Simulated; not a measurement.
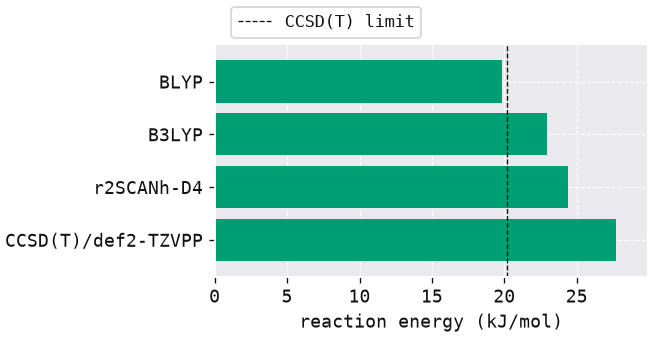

Electronic reaction energy of GeH₃O₂F ([OH][GeH]([OH])[F]) + GeH₄ ([GeH4]) → Ge₂H₅OF ([OH][GeH]([F])[GeH3]) + H₂O (O) (SMILES in brackets) at several levels (functionals in def2-TZVPP unless a basis is named), isolated molecules at PBE0-D4 triple-zeta geometries, minima by their frequencies, no zero-point or thermal terms. The line is frozen-core CCSD(T) at the basis limit (MP2 extrapolated from triple and quadruple zeta, plus CCSD(T) less MP2 in a smaller set). No dispersion term is added to BLYP and B3LYP. The distance of CCSD(T)/def2-TZVPP to the limit includes basis error. The limit lies 7.5 kJ/mol from CCSD(T)/def2-TZVPP, so the line itself is uncertain by a part of that.

What do zero-point energy and temperature add?

Answer. Zero-point change 3.8 kJ/mol; at 298.15 K and 1 bar the CCSD(T) limit plus thermal terms gives an enthalpy of reaction of 27.4 and a free energy of 22.0 kJ/mol (harmonic PBE0-D4 modes, ideal gas).

Give the values.

Answer.
```
             level  kJ/mol  less CCSD(T) limit
              BLYP    19.9                −0.3
             B3LYP    22.9                 2.7
        r2SCANh-D4    24.4                 4.2
CCSD(T)/def2-TZVPP    27.7                 7.5
     CCSD(T) limit    20.2                 0.0
```

Caveats: no scalar relativity up to krypton; outer-core shells are correlated without core-valence functions, which makes the correlated values less sure.
